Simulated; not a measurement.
# Cooling Ta2O5 (98 atoms) from the melt by DFT dynamics, part 3 of 5

Aim: cool Ta2O5 (98 atoms) from the melt with forces from DFT, and see what structure freezes in.

Kohn-Sham DFT, PBE, PAW (set soft_2), plane waves.

The cell: 70 O and 28 Ta. Sampling is at Γ alone, for a cell whose shortest periodic width is 11 Å. Spin–orbit coupling is left out.

So far, density (g/cm³): step 5 (structure statistics late in the run) 7.49.

## 6. Quench from 2550 to 300 K

The set temperature is lowered linearly, to freeze the liquid.

File input.yaml:

```yaml
crystal:
  lattice:
    - [11.1116, 0.0, 0.0]
    - [0.0, 11.1116, 0.0]
    - [0.0, 0.0, 11.1116]
  atoms:
    - { symbol: O, position: [0.0302, 0.18869, 0.38558] }
    - { symbol: O, position: [0.36898, 0.13002, 0.27939] }
    - { symbol: O, position: [0.09958, 0.59469, 0.42548] }
    - { symbol: O, position: [0.30479, 0.77422, 0.83953] }
    [... 88 atom lines left out ...]
    - { symbol: Ta, position: [0.9747, 0.7171, 0.0466] }
    - { symbol: Ta, position: [0.85729, 0.57928, 0.30912] }
    - { symbol: Ta, position: [0.57541, 0.64583, 0.02139] }
    - { symbol: Ta, position: [0.27758, 0.63627, 0.0249] }
    - { symbol: Ta, position: [0.88281, 0.09055, 0.0039] }
    - { symbol: Ta, position: [0.36221, 0.94335, 0.90229] }
kpoints:
  mp_grid: { grid: [1, 1, 1] }
hamiltonian:
  xc: pbe
scf:
  occupations: { method: fermi_dirac, width: 0.22 }
output:
  forces: true
md:
  timestep: 1.5
  n_steps: 2180
  ensemble: nvt_langevin
  temperature: 2550
  initial_velocities: maxwell_boltzmann
  seed: 2482
  temperature_schedule: [{ n_steps: 2180, end_temperature: 300.0 }]
```

Launch:

```console
$ dft run input.yaml --threads 32 --pin off --max-ram 143360MiB --backend cuda --events-out ev --progress --plain --runs-dir out
```

Numbers of over 12 decimals in the logs are rounded to 6 here.

What it wrote:

```text
[...]
Crystal: 98 atoms, lattice volume = 1371.923 Å³
Basis set: ecut = 420 eV, 26865 PW (Γ), exchange–correlation on 150×150×150 points (8 copies of the dense FFT grid, shifted against one another)
Bands: 511, of which v1, the nominal top of the filled ones, is band 392 counted from 1 (391 counted from 0)
Symmetry: 1 space group operations
k-points: 1
[...]
SCF iter   1: F=—  HF=-317875.814454 eV  |F-HF|=—  |Δ(HF+E_count)|=         —  Δρ=7.55e-3  dr2=1.12e0  ethr=1.77e-3  ⟨swp⟩=5.0  Hψ=1957  notcnv=0
[...]
SCF iter   2: F=—  HF=-317876.680398 eV  |F-HF|=—  |Δ(HF+E_count)|=   8.66e-1  Δρ=1.49e-2  dr2=6.05e0  ethr=1.42e-4  ⟨swp⟩=2.0  Hψ=1069  notcnv=0
[...]
SCF iter  13: F=-317875.657153 eV  HF=-317875.657153 eV  |F-HF|=2.67e-8  |Δ(HF+E_count)|=   9.43e-9  Δρ=2.95e-6  dr2=8.16e-8  ethr=1.25e-11  ⟨swp⟩=2.0  Hψ=1628  notcnv=0
SCF 1 converged in 13 iterations: F = -317875.657153 eV  dr2 = 8.16e-8
[...]
md step     0: t =     0.00 fs  T =  2524.0 K (target 2550.0 K)  F+E_penalty+E_count = -317875.65715259 eV  E_kin = 31.972461 eV  (13 SCF iters)
[... from here on, the SCF cycles and remarks between the steps are left out ...]
md step   132: t =   198.00 fs  T =  2281.0 K (target 2414.3 K)  F+E_penalty+E_count = -317879.60893463 eV  E_kin = 28.894913 eV  (8 SCF iters)
md step   286: t =   429.00 fs  T =  2061.5 K (target 2255.3 K)  F+E_penalty+E_count = -317875.19156034 eV  E_kin = 26.114175 eV  (9 SCF iters)
md step   440: t =   660.00 fs  T =  2192.4 K (target 2096.4 K)  F+E_penalty+E_count = -317885.48399348 eV  E_kin = 27.772092 eV  (11 SCF iters)
md step   594: t =   891.00 fs  T =  1691.7 K (target 1937.4 K)  F+E_penalty+E_count = -317881.45359883 eV  E_kin = 21.429976 eV  (9 SCF iters)
md step   748: t =  1122.00 fs  T =  1876.8 K (target 1778.5 K)  F+E_penalty+E_count = -317886.11768944 eV  E_kin = 23.774911 eV  (9 SCF iters)
md step   902: t =  1353.00 fs  T =  1808.4 K (target 1619.6 K)  F+E_penalty+E_count = -317886.52310832 eV  E_kin = 22.907879 eV  (8 SCF iters)
md step  1056: t =  1584.00 fs  T =  1532.2 K (target 1460.6 K)  F+E_penalty+E_count = -317892.40155979 eV  E_kin = 19.409584 eV  (8 SCF iters)
md step  1210: t =  1815.00 fs  T =  1269.4 K (target 1301.7 K)  F+E_penalty+E_count = -317893.64908066 eV  E_kin = 16.080276 eV  (11 SCF iters)
md step  1364: t =  2046.00 fs  T =  1281.1 K (target 1142.7 K)  F+E_penalty+E_count = -317899.87365985 eV  E_kin = 16.228517 eV  (8 SCF iters)
md step  1518: t =  2277.00 fs  T =  1123.7 K (target 983.8 K)  F+E_penalty+E_count = -317901.70784339 eV  E_kin = 14.233998 eV  (8 SCF iters)
md step  1672: t =  2508.00 fs  T =   981.0 K (target 824.8 K)  F+E_penalty+E_count = -317906.42490865 eV  E_kin = 12.426308 eV  (7 SCF iters)
md step  1782: t =  2673.00 fs  T =   825.1 K (target 711.3 K)  F+E_penalty+E_count = -317908.06292047 eV  E_kin = 10.452257 eV  (7 SCF iters)
md step  1804: t =  2706.00 fs  T =   684.6 K (target 688.6 K)  F+E_penalty+E_count = -317908.89935633 eV  E_kin = 8.672438 eV  (7 SCF iters)
md step  1826: t =  2739.00 fs  T =   679.7 K (target 665.9 K)  F+E_penalty+E_count = -317908.36072892 eV  E_kin = 8.609500 eV  (7 SCF iters)
md step  1848: t =  2772.00 fs  T =   683.3 K (target 643.2 K)  F+E_penalty+E_count = -317909.09925073 eV  E_kin = 8.656075 eV  (7 SCF iters)
md step  1870: t =  2805.00 fs  T =   654.5 K (target 620.5 K)  F+E_penalty+E_count = -317907.59843480 eV  E_kin = 8.290663 eV  (9 SCF iters)
md step  1892: t =  2838.00 fs  T =   659.4 K (target 597.8 K)  F+E_penalty+E_count = -317908.48521892 eV  E_kin = 8.352333 eV  (7 SCF iters)
md step  1914: t =  2871.00 fs  T =   746.8 K (target 575.1 K)  F+E_penalty+E_count = -317909.18859970 eV  E_kin = 9.460639 eV  (7 SCF iters)
md step  1936: t =  2904.00 fs  T =   638.5 K (target 552.4 K)  F+E_penalty+E_count = -317908.44841945 eV  E_kin = 8.088207 eV  (7 SCF iters)
md step  1958: t =  2937.00 fs  T =   649.7 K (target 529.6 K)  F+E_penalty+E_count = -317909.95103296 eV  E_kin = 8.229634 eV  (7 SCF iters)
md step  1980: t =  2970.00 fs  T =   573.5 K (target 506.9 K)  F+E_penalty+E_count = -317910.04250801 eV  E_kin = 7.264186 eV  (10 SCF iters)
md step  2002: t =  3003.00 fs  T =   523.2 K (target 484.2 K)  F+E_penalty+E_count = -317909.90450045 eV  E_kin = 6.627540 eV  (7 SCF iters)
md step  2024: t =  3036.00 fs  T =   577.8 K (target 461.5 K)  F+E_penalty+E_count = -317910.43538031 eV  E_kin = 7.318931 eV  (7 SCF iters)
md step  2046: t =  3069.00 fs  T =   621.7 K (target 438.8 K)  F+E_penalty+E_count = -317911.04704554 eV  E_kin = 7.874968 eV  (7 SCF iters)
md step  2068: t =  3102.00 fs  T =   462.2 K (target 416.1 K)  F+E_penalty+E_count = -317910.10368718 eV  E_kin = 5.854288 eV  (7 SCF iters)
md step  2090: t =  3135.00 fs  T =   484.5 K (target 393.4 K)  F+E_penalty+E_count = -317911.48642975 eV  E_kin = 6.136950 eV  (9 SCF iters)
md step  2112: t =  3168.00 fs  T =   391.9 K (target 370.7 K)  F+E_penalty+E_count = -317911.81404367 eV  E_kin = 4.964919 eV  (7 SCF iters)
md step  2134: t =  3201.00 fs  T =   393.1 K (target 348.0 K)  F+E_penalty+E_count = -317912.71818741 eV  E_kin = 4.979896 eV  (7 SCF iters)
md step  2156: t =  3234.00 fs  T =   369.4 K (target 325.3 K)  F+E_penalty+E_count = -317912.95677066 eV  E_kin = 4.679325 eV  (7 SCF iters)
md step  2178: t =  3267.00 fs  T =   318.6 K (target 302.6 K)  F+E_penalty+E_count = -317912.76900356 eV  E_kin = 4.035696 eV  (6 SCF iters)
md step  2179: t =  3268.50 fs  T =   317.1 K (target 301.5 K)  F+E_penalty+E_count = -317912.73291329 eV  E_kin = 4.016249 eV  (7 SCF iters)
md step  2180: t =  3270.00 fs  T =   318.4 K (target 300.5 K)  F+E_penalty+E_count = -317912.73756654 eV  E_kin = 4.033276 eV  (9 SCF iters)
SCF converged after 9 iterations
Free energy (F): -317912.737567 eV
[...]
Internal energy: -317912.692370 eV  (E = F + TS)
E sigma→0 (E₀):  -317912.714968 eV
Entropy (-TS):   -0.045197 eV (-0.461 meV/atom)
Fermi energy:    8.319272 eV
[...]
--- Forces (eV/Å), atoms counted from 1 ---
[... 98 lines of forces left out ...]
  max |Σ_I F_I| component: 1.46e-4 eV/Å
--- MD trajectory: 2180 steps, t = 0.0 → 3270.0 fs ---
[...]
```

Run time: 11 min. Hardware: 1 × NVIDIA GB200 with 32 threads of Arm Neoverse V2, shared host; peak memory 1.3 GiB; 56 min of CPU time.

That memory is the host's.

The trajectory, sampled:

```
time (fs)  T (K)  potential (meV/atom)
      0.0   2524                   0.0
    231.0   2436                 -40.4
    462.0   2428                 -31.4
    660.0   2192                -100.3
    891.0   1692                 -59.1
   1089.0   2000                -107.3
   1320.0   1850                -121.4
   1518.0   1807                -181.9
   1782.0   1485                -218.1
   1980.0   1189                -227.7
   2211.0   1118                -260.2
   2409.0    935                -279.3
   2640.0    763                -313.2
   2838.0    659                -335.0
   3069.0    622                -361.1
   3270.0    318                -378.4
```

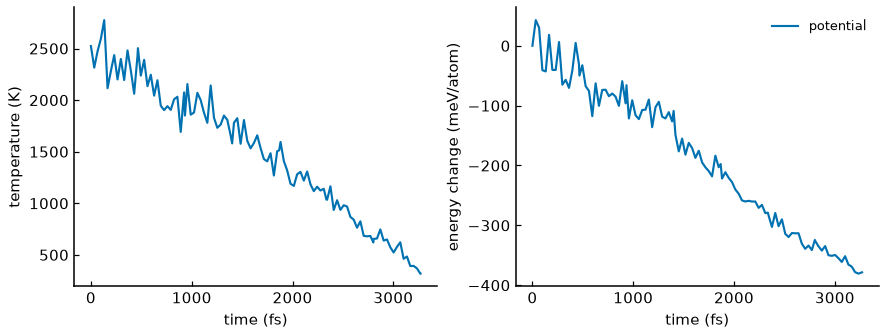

Temperature and energies against time.

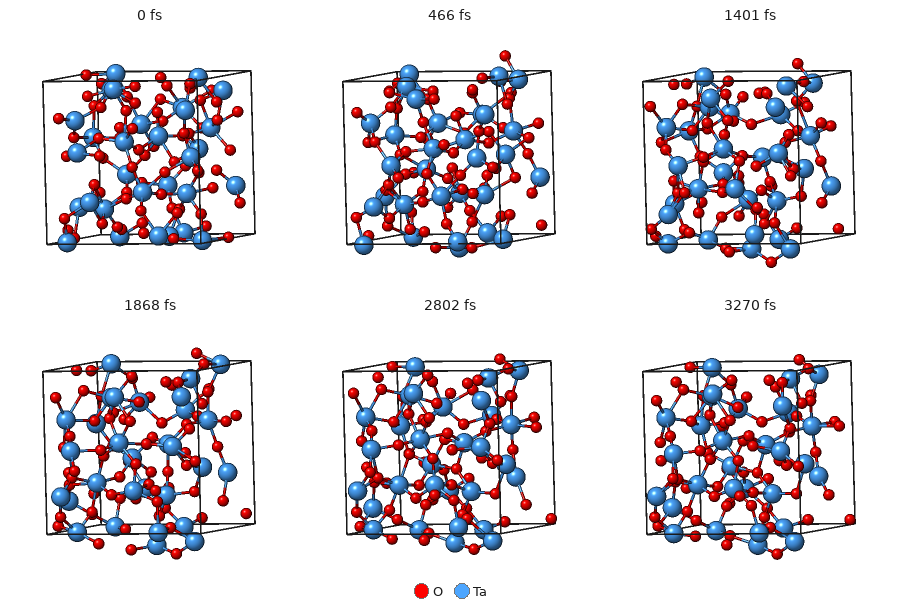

6 frames of the run. Bonds to atoms that aren't drawn are left out.

Mean square displacement at the end: O 2.8 Å², Ta 1.5 Å².

Potential energy along the quench, in blocks of steps:

| from (ps) | to (ps) | mean T (K) | potential energy (meV/atom, from the first step) |
| --- | --- | --- | --- |
| 0.00 | 0.23 | 2439 | -9.1 |
| 0.26 | 0.47 | 2319 | -38.0 |
| 0.49 | 0.73 | 2137 | -75.4 |
| 0.76 | 0.96 | 1957 | -86.5 |
| 0.99 | 1.22 | 1929 | -109.0 |
| 1.25 | 1.45 | 1749 | -125.6 |
| 1.49 | 1.72 | 1591 | -178.8 |
| 1.75 | 1.95 | 1437 | -208.1 |
| 1.98 | 2.21 | 1222 | -251.6 |
| 2.24 | 2.41 | 1085 | -280.1 |
| 2.44 | 2.64 | 913 | -309.2 |
| 2.67 | 2.84 | 687 | -332.9 |
| 2.87 | 3.07 | 619 | -349.0 |
| 3.10 | 3.27 | 391 | -371.7 |

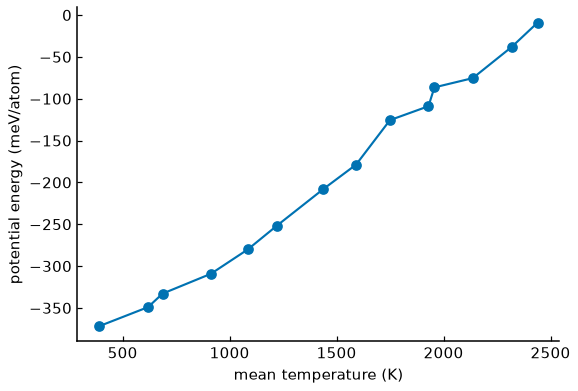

Potential energy against temperature along the quench.

The set temperature runs from 2550 K to 300 K at 688 K/ps. The potential energy falls by 363 meV/atom from the first block (2439 K) to the last (391 K); harmonic vibrations alone would give 265 meV/atom, and the rest comes from structural change and anharmonicity.

## 7. Held at 300 K

A hold at room temperature samples the structure of the quenched cell.

File input.yaml:

```yaml
crystal:
  lattice:
    - [11.1116, 0.0, 0.0]
    - [0.0, 11.1116, 0.0]
    - [0.0, 0.0, 11.1116]
  atoms:
    - { symbol: O, position: [0.17559, 0.97258, 0.23507] }
    - { symbol: O, position: [0.45063, 0.90986, 0.41968] }
    - { symbol: O, position: [0.02235, 0.45138, 0.28031] }
    - { symbol: O, position: [0.27884, 0.76315, 0.02479] }
    [... 88 atom lines left out ...]
    - { symbol: Ta, position: [0.89698, 0.69262, 0.99964] }
    - { symbol: Ta, position: [0.86274, 0.523, 0.27091] }
    - { symbol: Ta, position: [0.50436, 0.54373, 0.90137] }
    - { symbol: Ta, position: [0.1899, 0.60256, 0.98752] }
    - { symbol: Ta, position: [0.82403, 0.1123, 0.99449] }
    - { symbol: Ta, position: [0.30373, 0.89768, 0.93532] }
kpoints:
  mp_grid: { grid: [1, 1, 1] }
hamiltonian:
  xc: pbe
scf:
  occupations: { method: fermi_dirac, width: 0.05 }
output:
  forces: true
md:
  timestep: 1.5
  n_steps: 1080
  ensemble: nvt_nose_hoover
  temperature: 300
  initial_velocities: maxwell_boltzmann
  seed: 7169
```

What it wrote:

```text
[...]
Crystal: 98 atoms, lattice volume = 1371.923 Å³
Basis set: ecut = 420 eV, 26865 PW (Γ), exchange–correlation on 150×150×150 points (8 copies of the dense FFT grid, shifted against one another)
Bands: 490, of which v1, the nominal top of the filled ones, is band 392 counted from 1 (391 counted from 0)
Symmetry: 1 space group operations
k-points: 1
[...]
SCF iter   1: F=—  HF=-317912.755395 eV  |F-HF|=—  |Δ(HF+E_count)|=         —  Δρ=5.19e-3  dr2=2.97e-1  ethr=1.77e-3  ⟨swp⟩=6.0  Hψ=1808  notcnv=0  defer=39
[...]
SCF iter   2: F=—  HF=-317912.725264 eV  |F-HF|=—  |Δ(HF+E_count)|=   3.01e-2  Δρ=2.68e-3  dr2=5.73e-2  ethr=3.79e-5  ⟨swp⟩=2.0  Hψ=769  notcnv=0  defer=39
[...]
SCF iter  11: F=-317912.732325 eV  HF=-317912.732325 eV  |F-HF|=1.60e-8  |Δ(HF+E_count)|=   1.25e-8  Δρ=1.94e-6  dr2=5.40e-8  ethr=1.25e-11  ⟨swp⟩=4.0  Hψ=1383  notcnv=0
SCF 1 converged in 11 iterations: F = -317912.732325 eV  dr2 = 5.40e-8
[...]
md step     0: t =     0.00 fs  T =   300.0 K  F+E_penalty+E_count = -317912.73232498 eV  E_kin = 3.761466 eV  conserved = -317908.97085901 eV  (11 SCF iters)
[... from here on, the SCF cycles and remarks between the steps are left out ...]
md step    99: t =   148.50 fs  T =   316.9 K  F+E_penalty+E_count = -317913.89680542 eV  E_kin = 3.973860 eV  conserved = -317908.97774083 eV  (4 SCF iters)
md step   209: t =   313.50 fs  T =   270.2 K  F+E_penalty+E_count = -317913.49097770 eV  E_kin = 3.387581 eV  conserved = -317908.97509136 eV  (4 SCF iters)
md step   319: t =   478.50 fs  T =   322.7 K  F+E_penalty+E_count = -317913.75945055 eV  E_kin = 4.046547 eV  conserved = -317908.97569309 eV  (3 SCF iters)
md step   429: t =   643.50 fs  T =   373.7 K  F+E_penalty+E_count = -317914.09795607 eV  E_kin = 4.685907 eV  conserved = -317908.97667396 eV  (4 SCF iters)
md step   539: t =   808.50 fs  T =   302.7 K  F+E_penalty+E_count = -317914.14397515 eV  E_kin = 3.795648 eV  conserved = -317908.97675055 eV  (4 SCF iters)
md step   649: t =   973.50 fs  T =   274.0 K  F+E_penalty+E_count = -317913.89097434 eV  E_kin = 3.435076 eV  conserved = -317908.97482632 eV  (4 SCF iters)
md step   759: t =  1138.50 fs  T =   314.1 K  F+E_penalty+E_count = -317913.11723997 eV  E_kin = 3.937790 eV  conserved = -317908.97274375 eV  (4 SCF iters)
md step   869: t =  1303.50 fs  T =   310.5 K  F+E_penalty+E_count = -317913.80508852 eV  E_kin = 3.892554 eV  conserved = -317908.97703181 eV  (4 SCF iters)
md step   979: t =  1468.50 fs  T =   304.3 K  F+E_penalty+E_count = -317914.28034561 eV  E_kin = 3.815305 eV  conserved = -317908.97921227 eV  (4 SCF iters)
md step  1078: t =  1617.00 fs  T =   262.4 K  F+E_penalty+E_count = -317913.65455331 eV  E_kin = 3.290480 eV  conserved = -317908.97700159 eV  (4 SCF iters)
md step  1079: t =  1618.50 fs  T =   267.5 K  F+E_penalty+E_count = -317913.70900125 eV  E_kin = 3.354136 eV  conserved = -317908.97712825 eV  (4 SCF iters)
md step  1080: t =  1620.00 fs  T =   274.1 K  F+E_penalty+E_count = -317913.78201881 eV  E_kin = 3.436856 eV  conserved = -317908.97738436 eV  (9 SCF iters)
SCF converged after 9 iterations
Free energy (F): -317913.782019 eV
[...]
Internal energy: -317913.782019 eV  (E = F + TS)
E sigma→0 (E₀):  -317913.782019 eV
Fermi energy:    8.403938 eV
[...]
--- Forces (eV/Å), atoms counted from 1 ---
[... 98 lines of forces left out ...]
  max |Σ_I F_I| component: 6.41e-5 eV/Å
--- MD trajectory: 1080 steps, t = 0.0 → 1620.0 fs ---
[...]
conserved energy: peak-to-peak 1.085e-2 eV (1.107e-4 eV/atom) over 1620.0 fs
```

Run time: 4.2 min. Hardware: 1 × NVIDIA GB200 with 32 threads; peak memory 1.3 GiB; 24 min of CPU time.

That memory is the host's.

The trajectory, sampled:

| time (fs) | T (K) | potential (meV/atom) | conserved (meV/atom) |
| --- | --- | --- | --- |
| 0.0 | 300 | 0.0 | 0.00 |
| 115.5 | 322 | -10.5 | -0.07 |
| 231.0 | 311 | -12.8 | -0.07 |
| 330.0 | 310 | -12.7 | -0.07 |
| 445.5 | 292 | -8.0 | -0.05 |
| 561.0 | 330 | -8.7 | -0.08 |
| 676.5 | 324 | -9.4 | -0.07 |
| 792.0 | 280 | -11.0 | -0.06 |
| 891.0 | 294 | -15.3 | -0.08 |
| 990.0 | 283 | -12.3 | -0.06 |
| 1105.5 | 353 | -10.6 | -0.08 |
| 1204.5 | 378 | -13.1 | -0.06 |
| 1320.0 | 309 | -11.7 | -0.06 |
| 1402.5 | 281 | -11.4 | -0.07 |
| 1518.0 | 254 | -10.4 | -0.07 |
| 1620.0 | 274 | -10.7 | -0.07 |

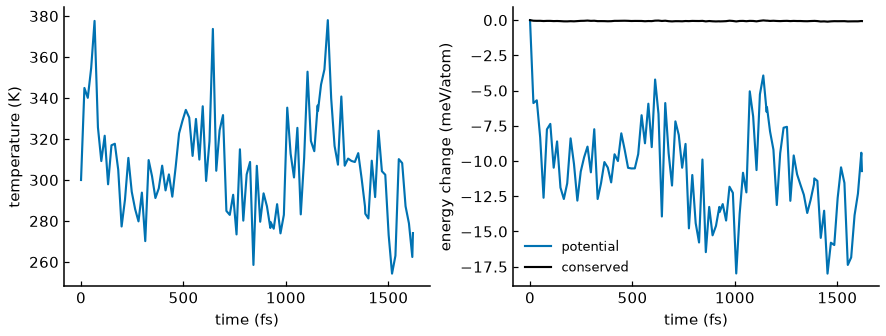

Temperature and energies against time.

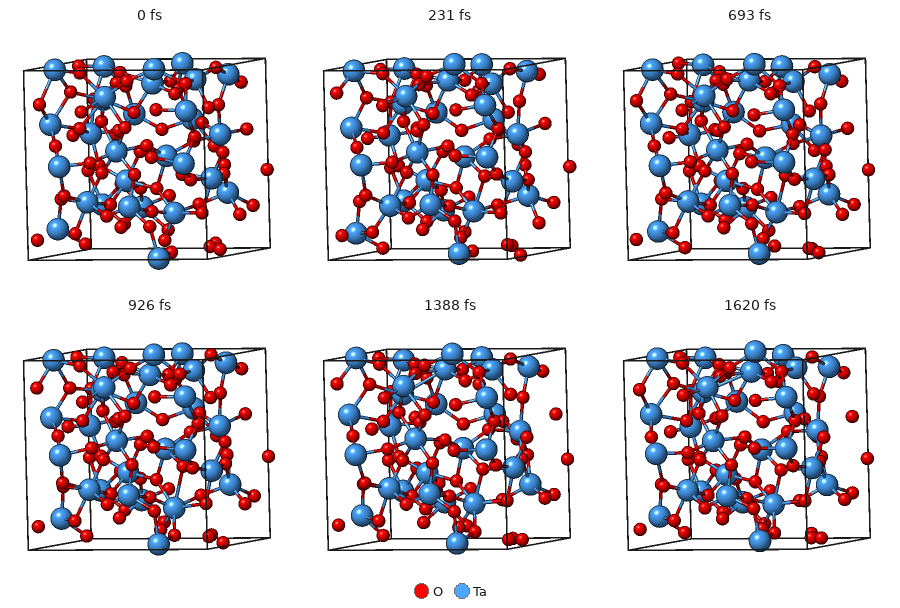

6 frames of the run. Bonds to atoms that aren't drawn are left out.

Mean square displacement from the first frame to the last: O 0.099 Å², Ta 0.075 Å².

Table of mean square displacement by time lag:

```
time lag (fs)  O (Å²)  Ta (Å²)
            2  1.0e-4   1.1e-5
           68  0.0440   0.0142
          135  0.0559   0.0332
          202  0.0667   0.0472
          237  0.0718   0.0521
          304  0.0781   0.0563
          372  0.0797   0.0566
          438  0.0819   0.0562
          506  0.0800   0.0555
          573  0.0787   0.0549
          608  0.0775   0.0545
          675  0.0748   0.0527
          742  0.0758   0.0524
          810  0.0760   0.0559
```

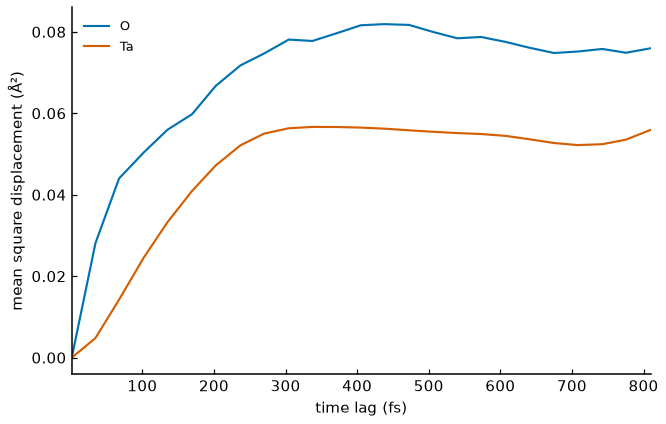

Mean square displacement, plotted against time lag.

The vibrational density of states has structure finer than the step of the table below, so its rows give means over 100 cm⁻¹, whole bins alone (the curve runs from 0 to 1491 cm⁻¹). Peaks (cm⁻¹: height): O 192.8: 1.17, 385.6: 1.86, 604.1: 0.96, 681.3: 0.956; Ta 77.1: 1.71.

From 865 steps of 1.5 fs, resolution about 26 cm-1. The vibrational density of states by wavenumber; means over each step; values in 1e-3 per cm⁻¹:

```
wavenumber (cm⁻¹)        O       Ta
              100    0.428     1.34
              200    0.971    0.758
              300     1.13    0.180
              400     1.54    0.165
              500    0.831   0.0667
              600    0.748   0.0314
              700    0.597   0.0316
              800    0.280  0.00908
              900    0.361  0.00959
             1000   0.0678  0.00181
             1100  0.00928   3.3e-4
             1200  0.00303   1.5e-4
             1300  0.00147   9.3e-5
             1400   8.9e-4   7.2e-5
```

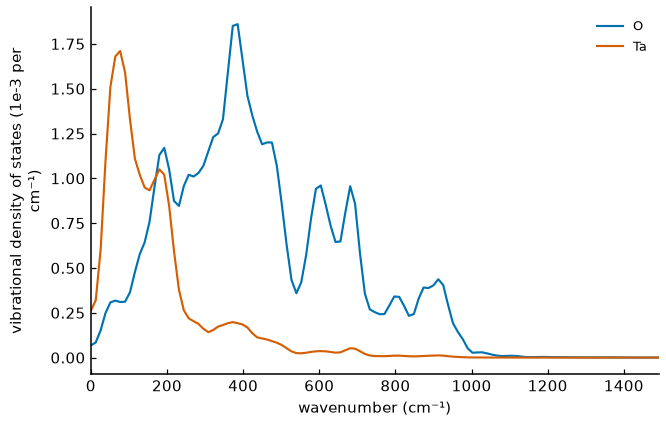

Vibrational density of states, plotted against wavenumber.

Over the second half of 1620 fs the temperature averages 304 K with swings of 27 K r.m.s. The conserved energy stays within 0.11 meV/atom, peak to peak. From first frame to last O has the largest mean square displacement, 0.099 Å² at the end; the farthest move is 0.62 Å. Distinct peaks of the vibrational density of states (O) stand at 193, 386, 604 and 681 cm⁻¹; the one at 386 cm⁻¹ is strongest. The count of bonds goes from 162 in the first frame to 162 in the last, by one set of cutoffs: 3 pairs passed out of them and 3 came within. The run spans 1.62 ps, short against slow rearrangements.

(Continued in part 4 of 5.)

[Logs are printed without paths, hosts, clocks, repeated set-up lines and the standing remarks that a program may print on its own settings, such as how far it seeks lower states.]

[Hosts, paths, dates, database ids (printed as entryN), source tags and the programs' standing remarks are cut or masked in the printed files.]
